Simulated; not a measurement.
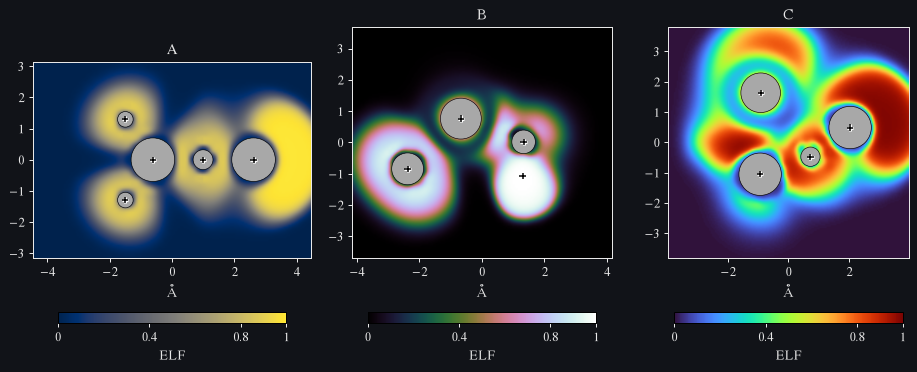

The electron localisation function of 3 systems, each on a plane through atoms (crosses mark nuclei in the plane; grey discs cover the cores).

The calculation used isolated molecule in a Gaussian basis; Kohn-Sham density functional theory, functional PBE0.

System 1: CH$_{3}$ClF$_{2}$Sn, the plane of atoms Sn5, C1 and H6. Geometry: B3LYP-D3(BJ)/def2-SVP; core potentials replace the inner electrons of Sn.

```xyz
8

C     0.0723   -0.7339   -0.2916
Cl    2.7075    0.9199    1.9037
F    -0.2023    2.4187    0.8719
F     1.8904    1.9312   -1.2717
Sn    1.0553    1.0852    0.2542
H     0.4956   -1.5518    0.3049
H     0.2462   -0.8986   -1.3629
H    -0.9984   -0.6099   -0.0836
```

System 2: H$_{3}$NSi$_{2}$Sn, the plane of atoms N1, Si3 and Sn4. Geometry: BLYP-D3(BJ)/def2-SVP; core potentials replace the inner electrons of Sn.

```xyz
7

N    -0.5539   -0.0284   -0.4087
Si   -0.8110    0.5604   -1.9032
Si   -0.3832   -1.1177    0.9618
Sn   -0.7810   -2.5461   -1.2822
H     1.0170   -2.5359   -1.5228
H     0.9563   -0.9634    1.6218
H    -1.4735   -0.8819    1.9681
```

System 3: F$_{2}$NSi$_{2}$ (SMILES F[Si](F)=[N+]=[Si]) (charge +1), the molecular plane. Geometry: r2SCAN-D4/def2-SVP.

```xyz
5

F     0.6082   -1.4094   -0.0214
F    -1.9558   -1.3966    0.3504
N    -0.5585    0.9837    0.8772
Si   -0.6330   -0.5577    0.4169
Si   -0.4837    2.5346    1.3405
```

### Which map belongs to which system?

Panel A is system 3, F$_{2}$NSi$_{2}$: the plane holds F, N and Si. Si–F (1.57 Å): the ELF peaks at about 0.85 in the valence shell of F, 0.6 Å from its nucleus, and is about 0.55 at the midpoint. Panel B is system 1, CH$_{3}$ClF$_{2}$Sn: the plane holds C, Cl, Sn and H. C–Sn (2.14 Å): the ELF peaks at about 0.90 in the valence shell of C, 0.7 Å from its nucleus, and drops to about 0.20 between the two atoms. Panel C is system 2, H$_{3}$NSi$_{2}$Sn: the plane holds N, Si and Sn. Si–N (1.63 Å): the ELF peaks at about 0.85 between the atoms (a short, strongly polar bond).

Timing: 3 timed runs behind this (inputs of 5 to 8 atoms) needed 5.7 to 8.1 s of wall time each, on 1 to 2 threads of Intel Xeon 6975P-C (Granite Rapids). Launch command of the longest: `dft run input.yaml --threads 1 --pin off --max-ram 2610MiB --events-out events.jsonl --progress --plain --runs-dir runs`. The hosts were shared with other jobs. The program was a development build.
